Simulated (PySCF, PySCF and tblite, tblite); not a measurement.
# C4H6O: conformers and averaged spectra

Which conformers does C4H6O (`C#CCCO`) populate, and what do their averaged NMR parameters look like?

Programs: PySCF 2.14.0 with density-fitted response routines of our own, and tblite 0.8.0. All values are computed, except where a source is named. Atoms count from 0 throughout.

### 1 The molecule as given

11 atoms, charge 0, multiplicity 1; geometry from: MMFF94s geometry.

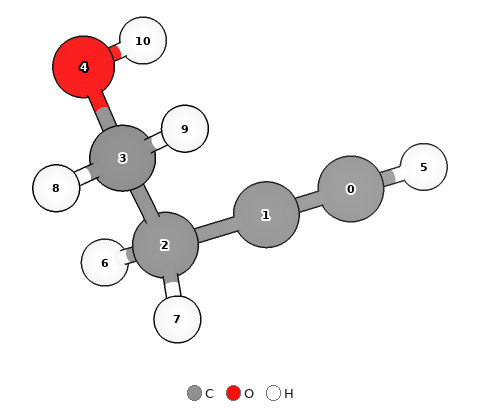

The starting geometry (carbon grey, oxygen red, hydrogen white), atoms numbered.

### 2 GFN2-xTB relaxation, conformer 1

The job: settings as JSON, then the geometry in Å.

```
{"job": {"xc": "GFN2-xTB", "basis": "xTB", "kind": "relax"}, "charge": 0, "multiplicity": 1}
C      2.227600    -0.071300     0.708900
C      1.211400     0.253700     0.120400
C     -0.002700     0.640400    -0.579200
C     -1.123200    -0.380900    -0.409000
O     -1.650700    -0.354600     0.931200
H      3.107100    -0.346600     1.218900
H     -0.345300     1.622300    -0.214400
H      0.218400     0.753700    -1.645600
H     -1.944300    -0.168100    -1.080700
H     -0.779500    -1.407100    -0.605600
H     -0.913400    -0.538800     1.529100
```

On the command line:

```sh
> OMP_NUM_THREADS=1 python ens_run.py task.json out
```

This one command runs the whole study; its stages follow in the order run.

Output:

```text
step      E/eV     max force
  0    -424.56264    2.157
  1    -424.48332    5.948
  2    -424.60938    0.324
  3    -424.61313    0.214
  4    -424.62012    0.241
  5    -424.62184    0.140
  6    -424.62307    0.082
  7    -424.62363    0.071
  8    -424.62424    0.076
  9    -424.62462    0.054
 10    -424.62492    0.057
 11    -424.62517    0.050
 12    -424.62544    0.056
 13    -424.62567    0.047
 14    -424.62584    0.035
 15    -424.62584    0.035
 16    -424.62592    0.034
 17    -424.62610    0.107
 18    -424.62607    0.158
 19    -424.62622    0.029
 20    -424.62630    0.026
 21    -424.62650    0.086
 22    -424.62666    0.081
 23    -424.62685    0.043
 24    -424.62707    0.044
 25    -424.62740    0.104
 26    -424.62779    0.119
 27    -424.62815    0.078
 28    -424.62846    0.062
 29    -424.62878    0.090
 30    -424.62912    0.126
 31    -424.62942    0.098
 32    -424.62962    0.032
 33    -424.62975    0.034
 34    -424.62984    0.052
 35    -424.62993    0.050
 36    -424.63002    0.027
 37    -424.63010    0.027
 38    -424.63018    0.043
 39    -424.63026    0.046
 40    -424.63032    0.031
 41    -424.63037    0.019
 42    -424.63042    0.030
 43    -424.63048    0.042
 44    -424.63054    0.034
 45    -424.63059    0.021
 46    -424.63063    0.023
 47    -424.63069    0.041
 48    -424.63077    0.052
 49    -424.63086    0.040
 50    -424.63092    0.022
 51    -424.63096    0.021
 52    -424.63098    0.021
 53    -424.63101    0.021
 54    -424.63103    0.014
 55    -424.63105    0.012
 56    -424.63107    0.014
 57    -424.63109    0.017
 58    -424.63112    0.018
 59    -424.63115    0.014
 60    -424.63117    0.013
 61    -424.63118    0.014
 62    -424.63120    0.013
 63    -424.63121    0.009
 64    -424.63122    0.005
 65    -424.63122    0.004
 66    -424.63122    0.004
```

Relaxing gained 0.069 eV and moved the atoms by 0.10 Å on average (rms).

**GFN2-xTB relaxation, conformer 2**

The job: settings as JSON, then the geometry in Å.

```
{"job": {"xc": "GFN2-xTB", "basis": "xTB", "kind": "relax"}, "charge": 0, "multiplicity": 1}
C      2.509400    -0.502600     0.357900
C      1.416300    -0.194200    -0.082000
C      0.112400     0.167500    -0.601000
C     -1.014900    -0.153600     0.370700
O     -2.277400     0.241000    -0.136500
H      3.454800    -0.769100     0.736200
H      0.079800     1.245500    -0.840900
H     -0.075900    -0.339400    -1.550000
H     -1.053000    -1.242500     0.568300
H     -0.868100     0.337600     1.347000
H     -2.277800     1.212400    -0.195600
```

Output:

```text
step      E/eV     max force
  0    -424.53667    2.171
  1    -424.44359    6.092
  2    -424.57347    0.319
  3    -424.57825    0.207
  4    -424.59032    0.298
  5    -424.59220    0.139
  6    -424.59338    0.083
  7    -424.59393    0.094
  8    -424.59488    0.109
  9    -424.59548    0.068
 10    -424.59591    0.053
 11    -424.59618    0.044
 12    -424.59639    0.050
 13    -424.59652    0.031
 14    -424.59652    0.031
 15    -424.59657    0.044
 16    -424.59662    0.060
 17    -424.59669    0.029
 18    -424.59674    0.039
 19    -424.59684    0.053
 20    -424.59693    0.037
 21    -424.59703    0.032
 22    -424.59714    0.033
 23    -424.59724    0.043
 24    -424.59734    0.033
 25    -424.59742    0.025
 26    -424.59748    0.018
 27    -424.59751    0.017
 28    -424.59754    0.016
 29    -424.59757    0.015
 30    -424.59759    0.012
 31    -424.59761    0.011
 32    -424.59762    0.011
 33    -424.59764    0.012
 34    -424.59765    0.014
 35    -424.59767    0.013
 36    -424.59769    0.012
 37    -424.59770    0.014
 38    -424.59772    0.014
 39    -424.59774    0.015
 40    -424.59776    0.018
 41    -424.59778    0.020
 42    -424.59781    0.020
 43    -424.59784    0.026
 44    -424.59787    0.021
 45    -424.59789    0.013
 46    -424.59791    0.013
 47    -424.59793    0.013
 48    -424.59794    0.011
 49    -424.59795    0.010
 50    -424.59796    0.008
 51    -424.59797    0.010
 52    -424.59798    0.012
 53    -424.59799    0.011
 54    -424.59799    0.009
 55    -424.59800    0.011
 56    -424.59801    0.014
 57    -424.59802    0.014
 58    -424.59803    0.009
 59    -424.59803    0.006
 60    -424.59804    0.008
 61    -424.59804    0.011
 62    -424.59805    0.011
 63    -424.59806    0.006
 64    -424.59806    0.006
 65    -424.59806    0.006
 66    -424.59807    0.011
 67    -424.59808    0.014
 68    -424.59809    0.012
 69    -424.59809    0.006
 70    -424.59810    0.007
 71    -424.59810    0.008
 72    -424.59810    0.007
 73    -424.59811    0.005
 74    -424.59811    0.002
```

The energy fell by 0.061 eV, and the atoms moved 0.06 Å (root mean square).

**GFN2-xTB relaxation, conformer 3**

The job: settings as JSON, then the geometry in Å.

```
{"job": {"xc": "GFN2-xTB", "basis": "xTB", "kind": "relax"}, "charge": 0, "multiplicity": 1}
C      2.400100     0.300500     0.238800
C      1.268100    -0.123100     0.302000
C     -0.087400    -0.662000     0.407600
C     -1.019500    -0.043200    -0.660900
O     -1.289500     1.325000    -0.394600
H      3.376700     0.691000     0.169300
H     -0.068300    -1.742800     0.269600
H     -0.486500    -0.449400     1.409800
H     -0.582500    -0.137200    -1.654300
H     -1.983200    -0.577900    -0.648700
H     -1.522500     1.421900     0.535300
```

Output:

```text
step      E/eV     max force
  0    -424.51611    1.387
  1    -424.49857    3.286
  2    -424.54185    0.420
  3    -424.54748    0.265
  4    -424.55450    0.167
  5    -424.55613    0.114
  6    -424.55766    0.106
  7    -424.55864    0.092
  8    -424.55924    0.069
  9    -424.55959    0.066
 10    -424.55994    0.064
 11    -424.56032    0.053
 12    -424.56069    0.054
 13    -424.56099    0.043
 14    -424.56125    0.041
 15    -424.56148    0.046
 16    -424.56170    0.041
 17    -424.56191    0.040
 18    -424.56191    0.040
 19    -424.56202    0.035
 20    -424.56218    0.093
 21    -424.56215    0.157
 22    -424.56228    0.031
 23    -424.56233    0.028
 24    -424.56246    0.065
 25    -424.56253    0.055
 26    -424.56259    0.026
 27    -424.56264    0.029
 28    -424.56271    0.053
 29    -424.56278    0.048
 30    -424.56284    0.025
 31    -424.56289    0.023
 32    -424.56295    0.042
 33    -424.56300    0.046
 34    -424.56306    0.029
 35    -424.56311    0.020
 36    -424.56317    0.032
 37    -424.56323    0.035
 38    -424.56326    0.022
 39    -424.56329    0.013
 40    -424.56331    0.023
 41    -424.56334    0.034
 42    -424.56338    0.031
 43    -424.56340    0.013
 44    -424.56342    0.012
 45    -424.56344    0.022
 46    -424.56347    0.031
 47    -424.56351    0.029
 48    -424.56357    0.022
 49    -424.56363    0.026
 50    -424.56372    0.041
 51    -424.56384    0.056
 52    -424.56395    0.047
 53    -424.56403    0.023
 54    -424.56407    0.017
 55    -424.56409    0.018
 56    -424.56411    0.011
 57    -424.56411    0.006
 58    -424.56412    0.005
 59    -424.56412    0.005
 60    -424.56412    0.004
 61    -424.56412    0.004
```

The energy fell by 0.048 eV, and the atoms moved 0.07 Å (root mean square).

### 3 GFN2-xTB relaxation, conformer 4

The job: settings as JSON, then the geometry in Å.

```
{"job": {"xc": "GFN2-xTB", "basis": "xTB", "kind": "relax"}, "charge": 0, "multiplicity": 1}
C      2.599400    -0.163100    -0.249600
C      1.458400     0.243000    -0.149400
C      0.094900     0.729200    -0.003200
C     -0.914900    -0.406900     0.074600
O     -2.233700     0.106400     0.218200
H      3.588000    -0.510400    -0.348100
H     -0.003900     1.370200     0.879600
H     -0.163800     1.379900    -0.853300
H     -0.869900    -1.041900    -0.815100
H     -0.711000    -1.048100     0.957600
H     -2.838000    -0.655700     0.262800
```

Output:

```text
step      E/eV     max force
  0    -424.49698    1.905
  1    -424.43955    4.998
  2    -424.52817    0.299
  3    -424.53301    0.230
  4    -424.54813    0.199
  5    -424.55025    0.122
  6    -424.55133    0.089
  7    -424.55200    0.086
  8    -424.55285    0.082
  9    -424.55334    0.063
 10    -424.55368    0.055
 11    -424.55392    0.059
 12    -424.55413    0.051
 13    -424.55427    0.029
 14    -424.55427    0.029
 15    -424.55431    0.028
 16    -424.55433    0.098
 17    -424.55439    0.031
 18    -424.55441    0.023
 19    -424.55444    0.010
 20    -424.55445    0.009
 21    -424.55446    0.007
 22    -424.55446    0.006
 23    -424.55447    0.005
 24    -424.55447    0.005
 25    -424.55448    0.004
```

Gain 0.058 eV; displacement 0.04 Å root mean square.

**GFN2-xTB relaxation, conformer 5**

The job: settings as JSON, then the geometry in Å.

```
{"job": {"xc": "GFN2-xTB", "basis": "xTB", "kind": "relax"}, "charge": 0, "multiplicity": 1}
C      2.401300    -0.009300     0.615200
C      1.381700    -0.078400    -0.045000
C      0.165500    -0.180400    -0.837500
C     -1.096100    -0.175800     0.025100
O     -1.375800     1.126900     0.522300
H      3.279200     0.068700     1.192100
H      0.119300     0.665700    -1.548200
H      0.196000    -1.098800    -1.420400
H     -1.953000    -0.507800    -0.557800
H     -0.990800    -0.859100     0.894100
H     -2.122000     1.050900     1.134000
```

Output:

```text
step      E/eV     max force
  0    -424.45181    2.032
  1    -424.37710    5.504
  2    -424.48557    0.261
  3    -424.48931    0.185
  4    -424.49754    0.220
  5    -424.49947    0.153
  6    -424.50171    0.119
  7    -424.50262    0.104
  8    -424.50355    0.077
  9    -424.50399    0.065
 10    -424.50436    0.070
 11    -424.50474    0.064
 12    -424.50522    0.078
 13    -424.50558    0.056
 14    -424.50576    0.037
 15    -424.50576    0.037
 16    -424.50583    0.030
 17    -424.50604    0.091
 18    -424.50599    0.176
 19    -424.50613    0.021
 20    -424.50617    0.018
 21    -424.50625    0.044
 22    -424.50631    0.043
 23    -424.50641    0.027
 24    -424.50651    0.027
 25    -424.50662    0.034
 26    -424.50670    0.032
 27    -424.50678    0.024
 28    -424.50685    0.026
 29    -424.50691    0.027
 30    -424.50697    0.023
 31    -424.50701    0.019
 32    -424.50705    0.013
 33    -424.50707    0.015
 34    -424.50708    0.014
 35    -424.50710    0.014
 36    -424.50713    0.014
 37    -424.50716    0.015
 38    -424.50718    0.015
 39    -424.50721    0.014
 40    -424.50723    0.012
 41    -424.50724    0.011
 42    -424.50726    0.010
 43    -424.50727    0.008
 44    -424.50727    0.006
 45    -424.50728    0.008
 46    -424.50729    0.010
 47    -424.50730    0.009
 48    -424.50731    0.006
 49    -424.50731    0.006
 50    -424.50731    0.005
 51    -424.50732    0.009
 52    -424.50733    0.012
 53    -424.50734    0.012
 54    -424.50734    0.010
 55    -424.50735    0.008
 56    -424.50735    0.009
 57    -424.50736    0.010
 58    -424.50737    0.008
 59    -424.50737    0.005
 60    -424.50738    0.004
 61    -424.50738    0.006
 62    -424.50738    0.007
 63    -424.50739    0.010
 64    -424.50739    0.009
 65    -424.50740    0.006
 66    -424.50740    0.006
 67    -424.50740    0.005
 68    -424.50741    0.005
 69    -424.50741    0.004
 70    -424.50741    0.004
 71    -424.50741    0.006
 72    -424.50742    0.007
 73    -424.50742    0.006
 74    -424.50743    0.004
 75    -424.50743    0.004
 76    -424.50743    0.004
```

Gain 0.056 eV; displacement 0.06 Å root mean square.

### 4 DFT optimisation, start 1: PBE0-D3(BJ)/def2-SVP

The job: settings as JSON, then the geometry in Å.

```
{"job": {"kind": "geom", "xc": "PBE0", "basis": "def2-SVP", "d3": "d3bj", "grid": 1, "maxiter": 40}, "charge": 0, "multiplicity": 1}
C      2.136206    -0.074134     0.756920
C      1.194578     0.281374     0.109091
C     -0.000518     0.650893    -0.622124
C     -1.117549    -0.378244    -0.384171
O     -1.542566    -0.411506     0.954554
H      2.988942    -0.358403     1.297457
H     -0.338912     1.634776    -0.285476
H      0.225585     0.701615    -1.689792
H     -2.000204    -0.109743    -0.969737
H     -0.771288    -1.372743    -0.704476
H     -0.768850    -0.561214     1.511789
```

Output:

```text
step      E/eV     max force
  0     -6278.77791   1.3249
  1     -6278.82167   0.3892
  2     -6278.81899   0.3752
  3     -6278.82548   0.0453
  4     -6278.82559   0.0229
```

Run time: 15 s. Hardware: 1 thread of Arm Neoverse V2, shared host; peak memory 0.39 GiB.

Relaxing gained 0.048 eV and moved the atoms by 0.06 Å on average (rms).

### 5 DFT optimisation, start 2: PBE0-D3(BJ)/def2-SVP

The job: settings as JSON, then the geometry in Å.

```
{"job": {"kind": "geom", "xc": "PBE0", "basis": "def2-SVP", "d3": "d3bj", "grid": 1, "maxiter": 40}, "charge": 0, "multiplicity": 1}
C      2.469962    -0.519777     0.352738
C      1.408267    -0.192934    -0.091330
C      0.114656     0.203088    -0.605886
C     -1.004012    -0.135995     0.391486
O     -2.279532     0.190080    -0.102697
H      3.405753    -0.806742     0.729139
H      0.121265     1.281396    -0.800502
H     -0.076559    -0.315375    -1.549639
H     -1.024855    -1.212935     0.574103
H     -0.811360     0.373328     1.347133
H     -2.318161     1.138537    -0.270510
```

Output:

```text
step      E/eV     max force
  0     -6278.71174   1.2704
  1     -6278.75641   0.2952
  2     -6278.75630   0.2573
  3     -6278.75812   0.0364
  4     -6278.75824   0.0541
  5     -6278.75828   0.0282
  6     -6278.75830   0.0063
```

Wall time 20 s (1 thread of Arm Neoverse V2, shared host); peak memory 0.39 GiB.

Relaxing gained 0.047 eV and moved the atoms by 0.03 Å on average (rms).

### 6 DFT optimisation, start 3: PBE0-D3(BJ)/def2-SVP

The job: settings as JSON, then the geometry in Å.

```
{"job": {"kind": "geom", "xc": "PBE0", "basis": "def2-SVP", "d3": "d3bj", "grid": 1, "maxiter": 40}, "charge": 0, "multiplicity": 1}
C      2.342648     0.336488     0.243892
C      1.250653    -0.144661     0.324897
C     -0.086954    -0.696301     0.403447
C     -1.025530    -0.047146    -0.625238
O     -1.192174     1.334551    -0.436690
H      3.304574     0.748363     0.175475
H     -0.046318    -1.772690     0.216291
H     -0.481986    -0.537684     1.413250
H     -0.610865    -0.155643    -1.630266
H     -1.999477    -0.561069    -0.588997
H     -1.449146     1.498462     0.477975
```

Output:

```text
step      E/eV     max force
  0     -6278.66622   1.2692
  1     -6278.71386   0.2515
  2     -6278.71449   0.1602
  3     -6278.71708   0.0914
  4     -6278.71736   0.0386
  5     -6278.71742   0.0086
```

Run time: 18 s. Hardware: 1 thread of Arm Neoverse V2, shared host; peak memory 0.39 GiB.

Gain 0.051 eV; displacement 0.05 Å root mean square.

### 7 DFT optimisation, start 4: PBE0-D3(BJ)/def2-SVP

The job: settings as JSON, then the geometry in Å.

```
{"job": {"kind": "geom", "xc": "PBE0", "basis": "def2-SVP", "d3": "d3bj", "grid": 1, "maxiter": 40}, "charge": 0, "multiplicity": 1}
C      2.562259    -0.157118    -0.248428
C      1.443996     0.254123    -0.139093
C      0.084684     0.731723    -0.006283
C     -0.908327    -0.429522     0.082830
O     -2.204037     0.116056     0.208068
H      3.547807    -0.502677    -0.344718
H     -0.005310     1.344210     0.894305
H     -0.174220     1.353197    -0.867115
H     -0.832422    -1.050195    -0.822041
H     -0.664232    -1.057945     0.951907
H     -2.763755    -0.503455     0.685796
```

Output:

```text
step      E/eV     max force
  0     -6278.69295   1.2397
  1     -6278.71657   1.3649
  2     -6278.71120   0.7862
  3     -6278.74215   0.3831
  4     -6278.74679   0.1922
  5     -6278.74901   0.1882
  6     -6278.75160   0.3888
  7     -6278.75275   0.0922
  8     -6278.75359   0.0481
  9     -6278.75378   0.0870
 10     -6278.75385   0.0208
```

Run time: 31 s. Hardware: 1 thread of Arm Neoverse V2, shared host; peak memory 0.39 GiB.

The energy fell by 0.061 eV, and the atoms moved 0.11 Å (root mean square).

### 8 DFT optimisation, start 5: PBE0-D3(BJ)/def2-SVP

The job: settings as JSON, then the geometry in Å.

```
{"job": {"kind": "geom", "xc": "PBE0", "basis": "def2-SVP", "d3": "d3bj", "grid": 1, "maxiter": 40}, "charge": 0, "multiplicity": 1}
C      2.341436     0.012256     0.628648
C      1.362751    -0.070892    -0.054046
C      0.157279    -0.186136    -0.848807
C     -1.096600    -0.193715     0.031249
O     -1.310569     1.113104     0.516265
H      3.207579     0.094076     1.214198
H      0.094096     0.665363    -1.530466
H      0.195249    -1.109864    -1.432260
H     -1.958654    -0.521861    -0.571019
H     -0.961756    -0.902360     0.860665
H     -1.665840     1.069044     1.408906
```

Output:

```text
step      E/eV     max force
  0     -6278.64785   1.2684
  1     -6278.65954   1.9209
  2     -6278.61848   1.3990
  3     -6278.69572   0.5745
  4     -6278.69903   0.2741
  5     -6278.70026   0.2325
  6     -6278.70227   0.0804
  7     -6278.70279   0.0573
  8     -6278.70329   0.0545
  9     -6278.70379   0.3878
 10     -6278.70472   0.0326
 11     -6278.70517   0.0481
 12     -6278.70490   0.3190
 13     -6278.70564   0.0137
```

Wall time 41 s (1 thread of Arm Neoverse V2, shared host); peak memory 0.39 GiB.

Gain 0.058 eV; displacement 0.10 Å root mean square.

### 9 Shieldings, conformer 1: PBE0/pcSseg-2

The job: settings as JSON, then the geometry in Å.

```
{"job": {"xc": "PBE0", "basis": "pcSseg-2", "kind": "nmr", "pop": true}, "charge": 0, "multiplicity": 1}
C      2.149315    -0.048960     0.788155
C      1.191891     0.283135     0.123110
C     -0.005625     0.628751    -0.632199
C     -1.140824    -0.366385    -0.370887
O     -1.505899    -0.416429     0.973292
H      3.013136    -0.329247     1.362291
H     -0.337869     1.639605    -0.341762
H      0.227647     0.660294    -1.709988
H     -2.030587    -0.049037    -0.936678
H     -0.841774    -1.360046    -0.760871
H     -0.713986    -0.639009     1.479572
```

Output:

```text
coarse grid: 9152 points
cycle   1  E = -230.9146455616  dE =  5.529e-01  |g| = 6.617e-01  |ddm| = 2.295e+00
cycle   2  E = -230.8431027068  dE =  7.154e-02  |g| = 9.184e-01  |ddm| = 1.400e+00
cycle   3  E = -230.9969244548  dE = -1.538e-01  |g| = 1.048e-01  |ddm| = 9.274e-01
cycle   4  E = -230.9988642974  dE = -1.940e-03  |g| = 3.770e-02  |ddm| = 1.275e-01
cycle   5  E = -230.9990792695  dE = -2.150e-04  |g| = 2.491e-02  |ddm| = 4.900e-02
cycle   6  E = -230.9992245464  dE = -1.453e-04  |g| = 4.472e-03  |ddm| = 2.430e-02
cycle   7  E = -230.9992295156  dE = -4.969e-06  |g| = 4.503e-04  |ddm| = 6.242e-03
final grid: 88272 points
cycle   8  E = -230.9988115859  dE = -7.891e-05  |g| = 7.295e-03  |ddm| = 6.258e-02
cycle   9  E = -230.9988052856  dE =  6.300e-06  |g| = 9.393e-03  |ddm| = 1.450e-02
cycle  10  E = -230.9988226949  dE = -1.741e-05  |g| = 1.378e-03  |ddm| = 7.329e-03
cycle  11  E = -230.9988230422  dE = -3.473e-07  |g| = 4.985e-04  |ddm| = 1.802e-03
cycle  12  E = -230.9988230859  dE = -4.371e-08  |g| = 2.689e-04  |ddm| = 5.583e-04
cycle  13  E = -230.9988231030  dE = -1.711e-08  |g| = 2.987e-05  |ddm| = 2.061e-04
cycle  14  E = -230.9988231032  dE = -1.742e-10  |g| = 9.077e-06  |ddm| = 3.542e-05
converged SCF energy = -230.9988231032

GIAO shielding tensors (ppm)
atom      isotropic    diamagn.    paramagn.     s11        s22        s33       span
  0 C      106.639     265.876    -159.237     27.350     37.452    255.114    227.764
  1 C       95.428     258.669    -163.241     -8.149      2.694    291.739    299.887
  2 C      157.437     245.891     -88.454    143.017    158.290    171.004     27.987
  3 C      119.522     237.042    -117.520     96.042    110.308    152.215     56.173
  4 O      298.244     382.773     -84.530    278.448    294.236    322.048     43.601
  5 H       29.473      32.799      -3.326     24.281     24.592     39.546     15.265
  6 H       28.734      29.195      -0.461     24.151     27.604     34.447     10.296
  7 H       28.977      28.573       0.404     23.912     27.770     35.250     11.338
  8 H       27.740      27.767      -0.027     23.613     27.263     32.343      8.731
  9 H       27.609      29.497      -1.888     22.919     27.012     32.897      9.978
 10 H       29.825      32.325      -2.500     20.001     28.676     40.797     20.796
```

Run time: 28 s. Hardware: 1 thread of Arm Neoverse V2, shared host; peak memory 1.1 GiB.

Key values: HOMO -7.79 eV, LUMO 0.41 eV; dipole 1.33 D.

[end of part 1 of 3]
